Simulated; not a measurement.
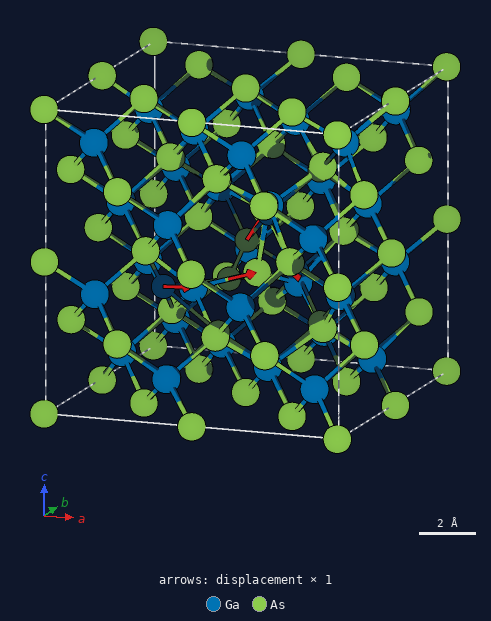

This is a relaxation of a defect cell of composition Ga32As33 (cell charge −2). The starting structure is drawn faded, the final one solid; red arrows show the displacements, at their true length.

Style: ball-and-stick. Shown: the cell of the calculation (origin shifted), slightly off an axis.

The atoms of the start lie slightly off their symmetric places, so part of the fall in energy undoes that.

Theory: DFT, PBEsol, PAW, plane waves. Settings: plane-wave cutoff 420 eV; k-point mesh 1 × 1 × 1; mesh shifted by (0.25, 0.25, 0.25); collinear spin; atoms relaxed in a fixed cell; force threshold 0.03 eV/Å; at most 80 steps.

What did the optimiser do to the structure, and how much energy did it gain?

Answer. The largest move is that of an As atom, 1.30 Å along [1 1 2]. By element the largest moves are As 1.30 Å, Ga 1.21 Å. The lattice vectors keep their values. Near-neighbour distances that change, for instance: As–As 2.807 → 4.044 Å, As–As 4.282 → 3.169 Å, As–As 4.016 → 3.023 Å, As–Ga 1.565 → 2.450 Å. Bond angles that change, for instance: Ga–As–Ga 179.3° → 122.8°, As–Ga–As 62.6° → 115.2°, Ga–As–As 121.4° → 77.1°. After 14 accepted moves (15 points after the start) the energy has fallen by 25.306 eV per cell of the calculation. The largest force component goes from 49 to 0.012 eV/Å. The line search rejected the trial step at point 12 of the run.

Limits of the set-up: the cell is charged, on a uniform background, and energies carry no finite-size correction.

Run time: the PBEsol relaxation behind this (65 atoms in its input) took 39 s on one NVIDIA GB300 GPU, with 8 threads of Arm Neoverse V2. Launch command: `dft run in.yaml --threads 8 --pin off --max-ram 118750MiB --runs-dir r --events-out ev --progress --plain --backend cuda --devices 0,`. The host was shared, so the time is rough. The program was a development build.
